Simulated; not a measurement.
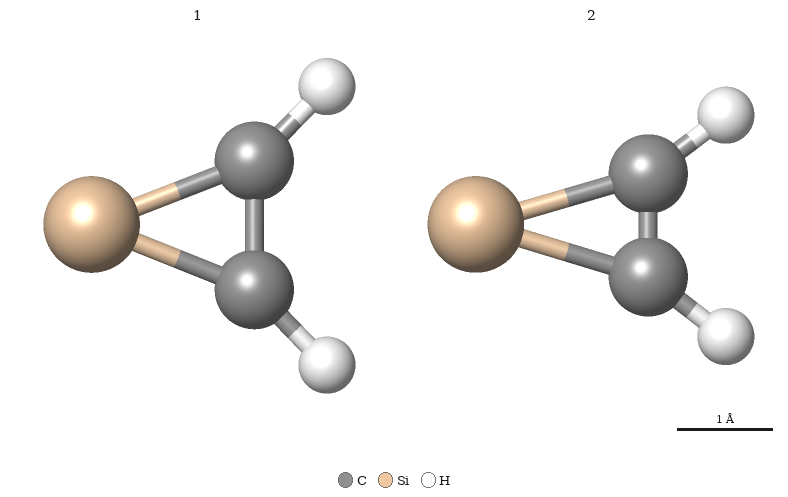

Two geometries of C2H2Si, drawn at one scale. One is the start of a relaxation, the other its converged end. The picture is a ball-and-stick view, seen face on.

Computed with RKS PBE-D4/def2-SVP. (force threshold 0.03 eV/Å; at most 250 steps)

Which one is relaxed?

Structure 1 is the relaxed one. After 4 geometry steps the energy has fallen by 357.4 kJ/mol. The largest force component goes from 26 to 0.025 eV/Å. The largest moves after the best rigid fit, 0.31 Å, are those of H atoms. By element the largest moves are H 0.31 Å, C 0.13 Å, Si 0.10 Å. Some distances before and after: C–C 1.084 → 1.353 Å, C–H 1.033 → 1.104 Å, C–Si 1.906 → 1.852 Å. Bond angles that change, for instance: C–Si–C 33.0° → 42.8°, C–C–H 127.2° → 135.8°, Si–C–C 73.5° → 68.6°. The run took 3.1 s on 2 threads of Arm Neoverse V2 (shared host).
